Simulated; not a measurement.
```xyz
11
charge 0, multiplicity 1
Si   -0.8741    0.6045    1.6253
O     1.0959   -0.4055   -0.3363
C     0.5791   -0.7590   -1.6004
H    -1.8253    1.2502    2.5658
H    -1.6332   -0.0721    0.5502
H     0.0131   -0.3182    2.3626
H     1.3419    0.5232   -0.3531
F    -0.0064    1.8050    0.9927
H     1.3248   -0.6434   -2.3952
H     0.2949   -1.8103   -1.5488
H    -0.3107   -0.1744   -1.8629
```

Describe the molecule in this file.

Formula CH₇FOSi. Judged by distances it falls into 2 fragments: FH3Si, CH4O. This geometry has C1 symmetry. Coordination: 1 Si tetrahedral; 1 O bent; 1 C tetrahedral.

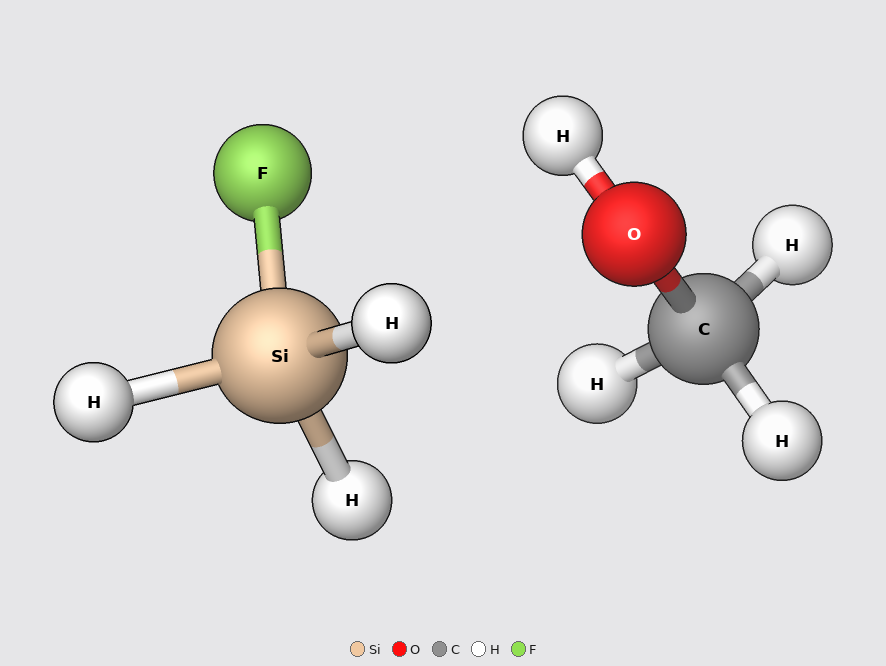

Figure made from data computed with an electronic-structure code.

The wB97M-V/def2-TZVPP run behind this (11 atoms in its input) needed 3 s (wall time) on 4 threads (processor not recorded). The program was a development build.
